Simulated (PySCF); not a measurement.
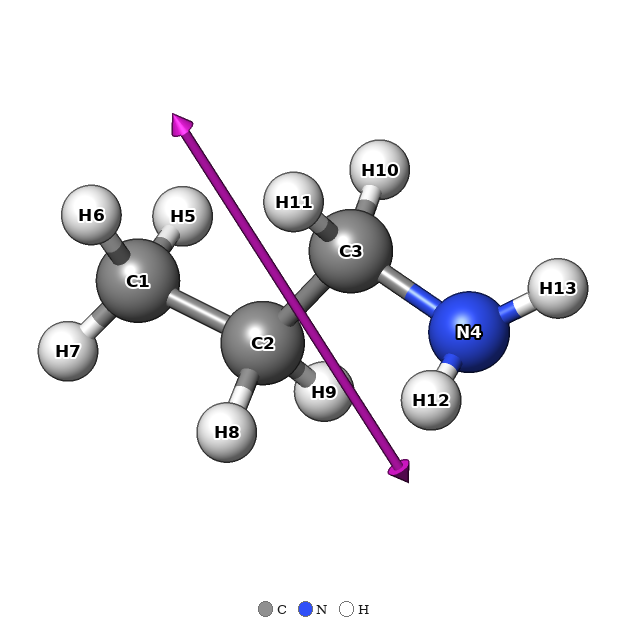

The double arrow shows the direction of the transition dipole to excited singlet state 4 (its length means nothing). Geometry: a frame of a GFN2-xTB molecular-dynamics simulation, not a minimum. Properties computed with TDDFT PBE0/def2-SVPD, vertical, gas phase, core orbitals frozen in the response (PySCF 2.14.0).

> Give its energy, strength and character.

7.67 eV (162 nm), oscillator strength 0.042, mainly HOMO → LUMO+3 (weight 0.93); transition dipole 1.20 D.

The TDDFT PBE0/def2-SVPD run behind this (13 atoms in its input) took 29 s of wall time on one thread (processor not recorded).
